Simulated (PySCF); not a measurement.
# CH5BFN: the cost of one run

Computed with PySCF 2.14.0, with density-fitted response routines of our own, on a single molecule in the gas phase. Atoms count from 0, in the outputs and in this text.

### 1 Starting geometry

9 atoms, charge 0, multiplicity 1; geometry from: GFN2-xTB. The atoms were then displaced at random by about 0.01 Å, so the start is not that level's minimum.

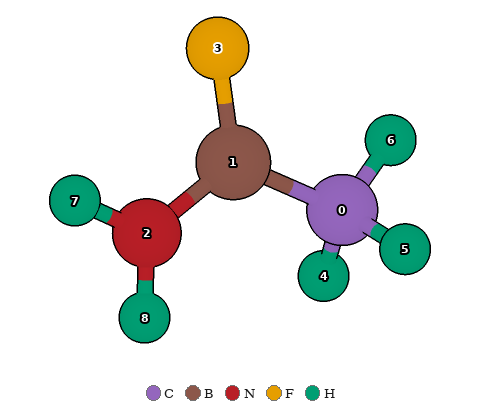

As it starts; carbon purple, boron brown, nitrogen red, fluorine amber, hydrogen teal, atoms numbered.

### 2 Geometry optimisation at PBE0-D3(BJ)/def2-SVP

The job: settings as JSON, then the geometry in Å.

```
{"job": {"xc": "PBE0", "basis": "def2-SVP", "d3": "d3bj", "grid": 1, "shake": 0.01, "kind": "geom"}, "charge": 0, "multiplicity": 1}
C     -1.162030     0.002750    -0.219360
B      0.226770     0.179080     0.472740
N      1.409320    -0.211650    -0.114680
F      0.353150     0.734650     1.693340
H     -1.307350    -0.956990    -0.691060
H     -1.310110     0.770760    -1.016430
H     -1.984110     0.171640     0.484170
H      2.329370    -0.084460     0.352810
H      1.502810    -0.622940    -0.995250
```

Launch:

```console
OMP_NUM_THREADS=1 python probes_run.py task.json out
```

One launch serves the whole session: the jobs run in the order shown.

Q: Estimate the wall time and peak memory of this first job on 1 thread of Arm Neoverse V1, shared host.

About 29 s, with a peak of 0.34 GiB.
